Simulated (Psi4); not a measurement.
## Run report: CuHO, geometry relaxation (part 1 of 4)

CuHO, computed with TPSSh/def2-SVP, RKS, dispersion D3(BJ) (Psi4 1.11).

The geometry comes from this level: PBE0-D4/def2-TZVP.

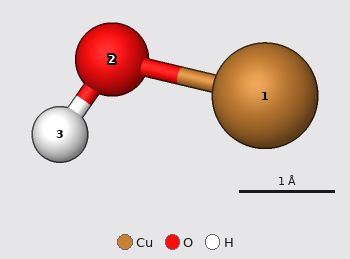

The structure as given in the input (ball-and-stick view, seen at a tilt; atoms are numbered from 1 in the order of the input). Sticks mark near contacts. Bond lengths as drawn: Cu–O 1.78 Å and H–O 0.96 Å.

The input (job.inp):
```
memory 1600 mb

molecule {
  Cu    -1.152790     0.285260    -0.596950
  O      0.412870     0.307820     0.260030
  H      0.739920    -0.593080     0.336920
}

set globals {
  basis def2-SVP
  geom_maxiter 60
}

E, wfn = opt("tpssh-d3bj2b", return_wfn=True)
print_variables()
```

Command:
```bash
psi4 -n 1 job.inp job.out
```

Output:
```
Psi4 1.11 release

gradient() will perform analytic gradient computation.

   => Loading Basis Set <=

    Name: DEF2-SVP
    Role: ORBITAL
    Keyword: BASIS

   => TPSSH-D3(BJ): Empirical Dispersion <=

        s6 =       1.000000
        s8 =       2.238200
        a1 =       0.452900
        a2 =       4.655000

         ---------------------------------------------------------
                                   SCF
                              RKS Reference
                        1 Threads,   1525 MiB Core
         ---------------------------------------------------------

  ==> Geometry <==

    Molecular point group: cs
    Full point group: Cs

    Geometry (in Angstrom), charge = 0, multiplicity = 1:

       Center              X                  Y                   Z               Mass
    ------------   -----------------  -----------------  -----------------  -----------------
         CU          -0.383747622622     0.006592206651     0.000000000000    62.929597720000
         O            1.401105583966     0.029262463214     0.000000000000    15.994914619570
         H            1.725020984288    -0.876040468425     0.000000000000     1.007825032230

  Running in cs symmetry.

  Rotational constants: A =     22.02675  B =      0.38584  C =      0.37920 [cm^-1]
  Rotational constants: A = 660345.23567  B =  11567.31517  C =  11368.17797 [MHz]
  Nuclear repulsion =   79.894225256491069

  Charge       = 0
  Multiplicity = 1
  Electrons    = 38
  Nalpha       = 19
  Nbeta        = 19

  ==> Algorithm <==

  SCF Algorithm Type is DF.
  DIIS enabled.
  MOM disabled.
  Fractional occupation disabled.
  Guess Type is SAD.
  Energy threshold   = 1.00e-08
  Density threshold  = 1.00e-08
  Integral threshold = 1.00e-12

  ==> Primary Basis <==

  Basis Set: DEF2-SVP
    Blend: DEF2-SVP
    Number of shells: 20
    Number of basis functions: 50
    Number of Cartesian functions: 56
    Spherical Harmonics?: true
    Max angular momentum: 3

  ==> DFT Potential <==

   => LibXC <=

    Version 7.1.2

   => Composite Functional: TPSSH-D3BJ2B <=

    TPSSh-d3bj2b Hyb-GGA Exchange-Correlation Functional

    Deriv               =              1
    GGA                 =           TRUE
    Meta                =           TRUE

    Exchange Hybrid     =           TRUE
    MP2 Hybrid          =          FALSE

   => Exchange Functionals <=

    0.9000   Tao, Perdew, Staroverov & Scuseria

   => Exact (HF) Exchange <=

    0.1000               HF

   => Correlation Functionals <=

    1.0000   Tao, Perdew, Staroverov & Scuseria

   => LibXC Density Thresholds  <==

    XC_HYB_MGGA_XC_TPSSH:  1.00E-15

   => Molecular Quadrature <=

    Radial Scheme          =       TREUTLER
    Pruning Scheme         =           NONE
    Nuclear Scheme         =       TREUTLER

    Blocking Scheme        =         OCTREE
    BS radius alpha        =              1
    Pruning alpha          =              1
    Radial Points          =             75
    Spherical Points       =            302
    Total Points           =          65951
    Total Blocks           =            559
    Max Points             =            253
    Max Functions          =             50
    Weights Tolerance      =       1.00E-15

   => Loading Basis Set <=

    Name: (DEF2-SVP AUX)
    Role: JKFIT
    Keyword: DF_BASIS_SCF

  ==> Integral Setup <==

  DFHelper Memory: AOs need 0.008 GiB; user supplied 0.929 GiB.
  SCF_SUBTYPE=INCORE selected. In-core MEM_DF algorithm will be used.
  Using in-core AOs.

  ==> MemDFJK: Density-Fitted J/K Matrices <==

    J tasked:                   Yes
    K tasked:                   Yes
    wK tasked:                   No
    Memory [MiB]:               950
    Algorithm:                 Core
    Schwarz Cutoff:           1E-12
    Mask sparsity (%):       0.4000
    Fitting Condition:        1E-10

   => Auxiliary Basis Set <=

  Basis Set: (DEF2-SVP AUX)
    Blend: DEF2-UNIVERSAL-JKFIT
    Number of shells: 89
    Number of basis functions: 359
    Number of Cartesian functions: 490
    Spherical Harmonics?: true
    Max angular momentum: 6

  Cached 100.0% of DFT collocation blocks in 0.189 [GiB].

  Minimum eigenvalue in the overlap matrix is 3.0835820824E-02.
  Reciprocal condition number of the overlap matrix is 8.4255696273E-03.
    Using symmetric orthogonalization.

  ==> Pre-Iterations <==

  SCF Guess: Superposition of Atomic Densities via on-the-fly atomic UHF (no occupation information).

   -------------------------
    Irrep   Nso     Nmo
   -------------------------
     A'        35      35
     A"        15      15
   -------------------------
    Total      50      50
   -------------------------

  ==> Iterations <==

                           Total Energy        Delta E     RMS |[F,P]|

   @DF-RKS iter SAD: -1713.25895335372434   -1.71326e+03   0.00000e+00
    Occupation by irrep:
             Ap   App
    DOCC [    15,    4 ]
    NA   [    15,    4 ]
    NB   [    15,    4 ]

   @DF-RKS iter   1: -1713.92298043011760   -6.64027e-01   5.50883e-02 DIIS/ADIIS
    Occupation by irrep:
             Ap   App
    DOCC [    14,    5 ]
    NA   [    14,    5 ]
    NB   [    14,    5 ]

   @DF-RKS iter   2: -1688.22226476284209    2.57007e+01   6.90158e-02 DIIS/ADIIS
   @DF-RKS iter   3: -1713.98959376173184   -2.57673e+01   5.10167e-02 DIIS/ADIIS
   @DF-RKS iter   4: -1715.19140914699256   -1.20182e+00   3.92532e-02 DIIS/ADIIS
   @DF-RKS iter   5: -1715.80367368861630   -6.12265e-01   2.12884e-02 DIIS/ADIIS
   @DF-RKS iter   6: -1715.99929208148455   -1.95618e-01   6.36913e-03 DIIS/ADIIS
   @DF-RKS iter   7: -1716.01808995384317   -1.87979e-02   4.41483e-04 DIIS/ADIIS
   @DF-RKS iter   8: -1716.01815348431955   -6.35305e-05   2.80826e-04 DIIS/ADIIS
   @DF-RKS iter   9: -1716.01817373194967   -2.02476e-05   1.81019e-04 DIIS/ADIIS
   @DF-RKS iter  10: -1716.01818612677152   -1.23948e-05   6.27441e-05 DIIS
   @DF-RKS iter  11: -1716.01818788981518   -1.76304e-06   9.83056e-06 DIIS
   @DF-RKS iter  12: -1716.01818792810855   -3.82934e-08   1.93946e-06 DIIS
   @DF-RKS iter  13: -1716.01818792971949   -1.61094e-09   1.50905e-07 DIIS
   @DF-RKS iter  14: -1716.01818792972836   -8.86757e-12   3.52535e-08 DIIS
   @DF-RKS iter  15: -1716.01818792972927   -9.09495e-13   3.00722e-09 DIIS
  Energy and wave function converged.

  ==> Post-Iterations <==

   Electrons on quadrature grid:
      Ntotal   =   38.0000011446 ; deviation = 1.145e-06

    Orbital Energies [Eh]
    ---------------------

    Doubly Occupied:

       1Ap  -322.774355     2Ap   -38.657796     3Ap   -33.849136
       4Ap   -33.846608     1App  -33.846035     5Ap   -18.996175
       6Ap    -4.231940     7Ap    -2.732792     8Ap    -2.720461
       2App   -2.719009     9Ap    -0.860585    10Ap    -0.387080
      11Ap    -0.280082     3App   -0.261132    12Ap    -0.222743
       4App   -0.222419    13Ap    -0.221434    14Ap    -0.195592
       5App   -0.186950

    Virtual:

      15Ap    -0.088975    16Ap     0.071107    17Ap     0.098811
       6App    0.110290    18Ap     0.127914    19Ap     0.286737
      20Ap     0.657678    21Ap     0.935984     7App    0.946443
      22Ap     1.016473     8App    1.035456    23Ap     1.049718
       9App    1.140700    24Ap     1.207364    25Ap     1.268343
      26Ap     1.458502    10App    1.520488    27Ap     1.630004
      28Ap     2.274894    11App    2.769125    29Ap     2.863753
      12App    3.041073    30Ap     3.078329    31Ap     3.784309
      13App    5.777917    32Ap     5.778989    14App    5.779804
      33Ap     5.781693    34Ap     5.788792    15App    5.788793
      35Ap     5.811890

    Final Occupation by Irrep:
             Ap   App
    DOCC [    14,    5 ]
    NA   [    14,    5 ]
    NB   [    14,    5 ]

  @DF-RKS Final Energy: -1716.01818792972927

   => Energetics <=

    Nuclear Repulsion Energy =             79.8942252564910689
    One-Electron Energy =               -2550.7503616038593464
    Two-Electron Energy =                 823.5803250338433372
    DFT Exchange-Correlation Energy =     -68.7413315546350105
    Empirical Dispersion Energy =          -0.0010450615693999
    VV10 Nonlocal Energy =                  0.0000000000000000
    Total Energy =                      -1716.0181879297292653

Computation Completed

Properties will be evaluated at   0.000000,   0.000000,   0.000000 [a0]

Properties computed using the SCF density matrix

 Multipole Moments:

 ------------------------------------------------------------------------------------
     Multipole            Electronic (a.u.)      Nuclear  (a.u.)        Total (a.u.)
 ------------------------------------------------------------------------------------

 L = 1.  Multiply by 2.5417464519 to convert [e a0] to [Debye]
 Dipole X            :         -4.8059887            3.4113045           -1.3946842
 Dipole Y            :          0.4179216           -0.8518257           -0.4339042
 Dipole Z            :          0.0000000            0.0000000            0.0000000
 Magnitude           :                                                    1.4606221

 ------------------------------------------------------------------------------------

	total time  =          9 seconds =       0.15 minutes

         ------------------------------------------------------------
                                   SCF GRAD
         ------------------------------------------------------------

  ==> Geometry <==

    Molecular point group: cs
    Full point group: Cs

    Geometry (in Angstrom), charge = 0, multiplicity = 1:

       Center              X                  Y                   Z               Mass
    ------------   -----------------  -----------------  -----------------  -----------------
         CU          -0.383747622622     0.006592206651     0.000000000000    62.929597720000
         O            1.401105583966     0.029262463214     0.000000000000    15.994914619570
         H            1.725020984288    -0.876040468425     0.000000000000     1.007825032230

  Nuclear repulsion =   79.894225256491069

  ==> Basis Set <==

  Basis Set: DEF2-SVP
    Blend: DEF2-SVP
    Number of shells: 20
    Number of basis functions: 50
    Number of Cartesian functions: 56
    Spherical Harmonics?: true
    Max angular momentum: 3

  ==> DFJKGrad: Density-Fitted SCF Gradients <==

    Gradient:                    1
    J tasked:                  Yes
    K tasked:                  Yes
    wK tasked:                  No
    Integrals threads:           1
    Memory [MiB]:             1144
    Schwarz Cutoff:          1E-12
    Fitting Condition:       1E-10

   => Auxiliary Basis Set <=

  Basis Set: (DEF2-SVP AUX)
    Blend: DEF2-UNIVERSAL-JKFIT
    Number of shells: 89
    Number of basis functions: 359
    Number of Cartesian functions: 490
    Spherical Harmonics?: true
    Max angular momentum: 6

   => Molecular Quadrature <=

    Radial Scheme          =       TREUTLER
    Pruning Scheme         =           NONE
    Nuclear Scheme         =       TREUTLER

    Blocking Scheme        =         OCTREE
    BS radius alpha        =              1
    Pruning alpha          =              1
    Radial Points          =             75
    Spherical Points       =            302
    Total Points           =          65951
    Total Blocks           =            559
    Max Points             =            253
    Max Functions          =             50
    Weights Tolerance      =       1.00E-15

  -Total Gradient:
     Atom            X                  Y                   Z
    ------   -----------------  -----------------  -----------------
       1       -0.005744172676     0.000994921473     0.000000000000
       2        0.007306099372    -0.011374060274     0.000000000000
       3       -0.001611945416     0.010366428495     0.000000000000

	total time  =          1 seconds =       0.02 minutes

    			-----------------------------------------

    			 OPTKING 3.0: for geometry optimizations

    			        with contributions from

    			-----------------------------------------

	                            ===> Fragment 1 <==

	 Z (Atomic Numbers)          Masses                          Geom
	      29.000000            62.929598         -0.72517791  0.01245747  0.00000000
	       8.000000            15.994915          2.64770583  0.05529804  0.00000000
	       1.000000             1.007825          3.25981722 -1.65547656  0.00000000

	 - Coordinate -           - BOHR/RAD -       - ANG/DEG -
	 R(1,2)           =         3.373156           1.784997
	 R(2,3)           =         1.816984           0.961506
	 B(1,2,3)         =         1.901700         108.959396

	        --- Internal Coordinate Step in ANG or DEG, aJ/ANG or AJ/DEG ---
	-------------------------------------------------------------------------------
	           Coordinate      Previous         Force          Change          New
	           ----------      --------        ------          ------        ------
	               R(1,2)       1.78500       -0.04708       -0.01105       1.77395
	               R(2,3)       0.96151        0.08487        0.00988       0.97138
	             B(1,2,3)     108.95940       -0.00028       -1.29241     107.66698
	-------------------------------------------------------------------------------

	                                 ==> Convergence Check <==

	Measures of convergence in internal coordinates in au.

	Criteria marked as inactive (o), active & met (*), and active & unmet ( ).

	----------------------------------------------------------------------------------------------~
	   Step    Total Energy     Delta E     Max Force     RMS Force      Max Disp      RMS Disp   ~
	----------------------------------------------------------------------------------------------~
	  Convergence Criteria     1.00e-06 *    3.00e-04 *             o    1.20e-03 *             o~
	----------------------------------------------------------------------------------------------~
	     1   -1716.01818793   -1.72e+03      1.03e-02      7.11e-03 o    2.26e-02      2.08e-02 o  ~
	----------------------------------------------------------------------------------------------

Next Geometry in Ang
	Fragment 1 (Ang)

	   Cu  -0.3730950826   0.0009254267   0.0000000000
	    O   1.4004481244   0.0389624460   0.0000000000
	    H   1.7150259038  -0.8800736713   0.0000000000

    Structure for next step:
    Molecular point group: cs
    Full point group: Cs

    Geometry (in Angstrom), charge = 0, multiplicity = 1:

    CU          -0.381224092431     0.003496633249     0.000000000000
    O            1.392319114567     0.041533652533     0.000000000000
    H            1.706896893942    -0.877502464780     0.000000000000

gradient() will perform analytic gradient computation.

  ==> Geometry <==

    Molecular point group: cs
    Full point group: Cs

    Geometry (in Angstrom), charge = 0, multiplicity = 1:

       Center              X                  Y                   Z               Mass
    ------------   -----------------  -----------------  -----------------  -----------------
         CU          -0.381224092431     0.003496633249     0.000000000000    62.929597720000
         O            1.392319114567     0.041533652533     0.000000000000    15.994914619570
         H            1.706896893942    -0.877502464780     0.000000000000     1.007825032230

  Running in cs symmetry.

  Rotational constants: A =     21.23575  B =      0.39113  C =      0.38406 [cm^-1]
  Rotational constants: A = 636631.70859  B =  11725.86325  C =  11513.79529 [MHz]
  Nuclear repulsion =   80.335984034025472

  Charge       = 0
  Multiplicity = 1
  Electrons    = 38
  Nalpha       = 19
  Nbeta        = 19

  ==> Algorithm <==

  SCF Algorithm Type is DF.
  DIIS enabled.
  MOM disabled.
  Fractional occupation disabled.
  Guess Type is READ.
  Energy threshold   = 1.00e-08
  Density threshold  = 1.00e-08
  Integral threshold = 1.00e-12

   => Molecular Quadrature <=

    Radial Scheme          =       TREUTLER
    Pruning Scheme         =           NONE
    Nuclear Scheme         =       TREUTLER

    Blocking Scheme        =         OCTREE
    BS radius alpha        =              1
    Pruning alpha          =              1
    Radial Points          =             75
    Spherical Points       =            302
    Total Points           =          65939
    Total Blocks           =            562
    Max Points             =            255
    Max Functions          =             50
    Weights Tolerance      =       1.00E-15

   => Loading Basis Set <=

    Name: DEF2-SVP
    Role: ORBITAL
    Keyword: BASIS

  Reading orbitals from file scr/job.default.54358.180.npy, no projection.

  ==> Integral Setup <==

  DFHelper Memory: AOs need 0.008 GiB; user supplied 0.928 GiB.
  SCF_SUBTYPE=INCORE selected. In-core MEM_DF algorithm will be used.
  Using in-core AOs.

   => Auxiliary Basis Set <=

  Basis Set: (DEF2-SVP AUX)
    Blend: DEF2-UNIVERSAL-JKFIT
    Number of shells: 89
    Number of basis functions: 359
    Number of Cartesian functions: 490
    Spherical Harmonics?: true
    Max angular momentum: 6

  Cached 100.0% of DFT collocation blocks in 0.189 [GiB].

  Minimum eigenvalue in the overlap matrix is 3.0209929606E-02.
  Reciprocal condition number of the overlap matrix is 8.2395643040E-03.
    Using symmetric orthogonalization.

  ==> Pre-Iterations <==

  SCF Guess: Orbitals guess was supplied from a previous computation.

   -------------------------------------------------------
    Irrep   Nso     Nmo     Nalpha   Nbeta   Ndocc  Nsocc
   -------------------------------------------------------
     A'        35      35      14      14      14       0
     A"        15      15       5       5       5       0
   -------------------------------------------------------
    Total      50      50      19      19      19       0
   -------------------------------------------------------

  ==> Iterations <==

                           Total Energy        Delta E     RMS |[F,P]|
```

Time and hardware: the Psi4 run behind this (3 atoms in its input) took 34 s of wall time on one thread of Intel Xeon Platinum 8259CL (Skylake/Cascade Lake). The host was shared with other jobs.
